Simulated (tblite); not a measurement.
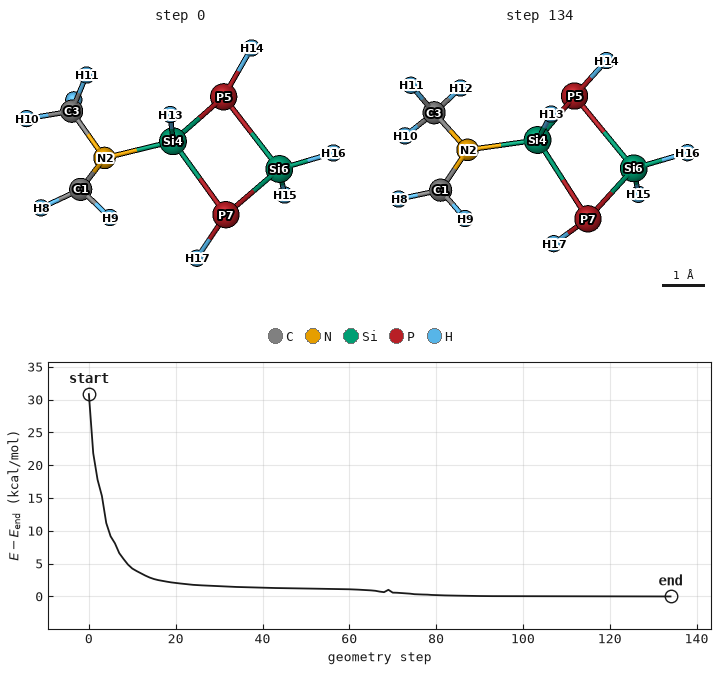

First and last geometry of a relaxation of C$_{2}$H$_{10}$NP$_{2}$Si$_{2}$ (multiplicity 2), with the history of the run. Style: ball-and-stick. Shown at a tilt.

Level of theory: tblite, GFN2-xTB geometry optimisation, gas phase. 

### Read the history and describe the run.

It converged. The largest move after the best rigid fit is that of H10, 1.08 Å. By element the largest moves are H 1.08 Å, N 0.50 Å, P 0.30 Å, Si 0.18 Å, C 0.09 Å. Near-neighbour distances that change, for instance: C1–N2 1.465 → 1.363 Å, Si4–P5 2.179 → 2.257 Å, P5–H14 1.457 → 1.380 Å, Si4–P7 2.200 → 2.276 Å. Among the angles between lasting bonds that change: Si4–P5–H14 116.0° → 95.2°, Si6–P7–H17 110.1° → 94.3°, Si6–P5–H14 111.7° → 96.1°. The energy falls by 30.8 kcal/mol in 134 geometry steps. Cost: 1.7 s on 1 thread of Intel(R) Xeon(R) CPU @ 2.60GHz, with other jobs on the host.

```csv
step,"E − E(0), kcal/mol"
0,0.00
1,-9.01
2,-13.05
3,-15.53
4,-19.65
5,-21.67
6,-22.74
7,-24.24
8,-25.14
9,-25.98
10,-26.59
17,-28.48
23,-29.01
30,-29.29
36,-29.44
43,-29.56
49,-29.63
56,-29.69
62,-29.80
69,-29.83
75,-30.50
82,-30.68
88,-30.76
95,-30.80
101,-30.81
108,-30.82
114,-30.83
121,-30.83
127,-30.84
134,-30.84
```
